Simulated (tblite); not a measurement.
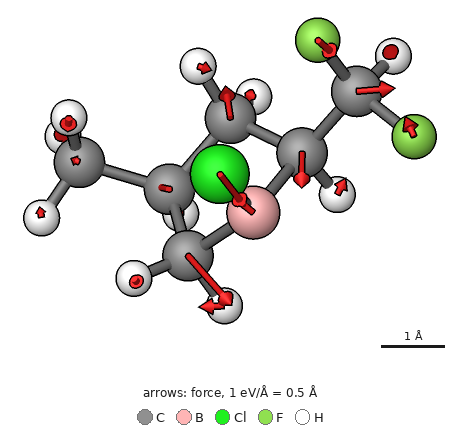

Starting geometry of C₆H₁₀BClF₂ with the computed forces as red arrows. Style: ball-and-stick. Shown from a free direction.

Computed with tblite, GFN2-xTB geometry optimisation, gas phase. 

> Is this structure relaxed? If not, where do the atoms go?

It isn't relaxed: the largest force vector, on a C atom, is 3.23 eV/Å. The final displacements have little in common with the starting forces (cosine between the two patterns 0.21). The Cl atom moves most after the best rigid fit: 2.25 Å. By element the largest moves are Cl 2.25 Å, H 1.44 Å, C 0.57 Å, F 0.43 Å, B 0.27 Å. Near-neighbour distances that change, for instance: B–Cl 1.862 → 1.684 Å, C–C 1.478 → 1.541 Å, C–C 1.500 → 1.541 Å, C–F 1.394 → 1.355 Å. Bond angles that change, for instance: B–C–H 103.7° → 116.4°, H–C–H 113.4° → 106.0°, C–B–C 100.2° → 106.7°. Among other motions, torsion angles change about C–C by about 50°, C–C by about 25°, C–C by about 20°. Over 124 geometry steps the energy falls by 29.8 kcal/mol.

Cost: the GFN2-xTB geometry optimisation behind this (20 atoms in its input) took 1.1 s (wall time) on one thread of Arm Neoverse V1, with a peak memory of 0.18 GiB. The host was shared, so the time is rough.
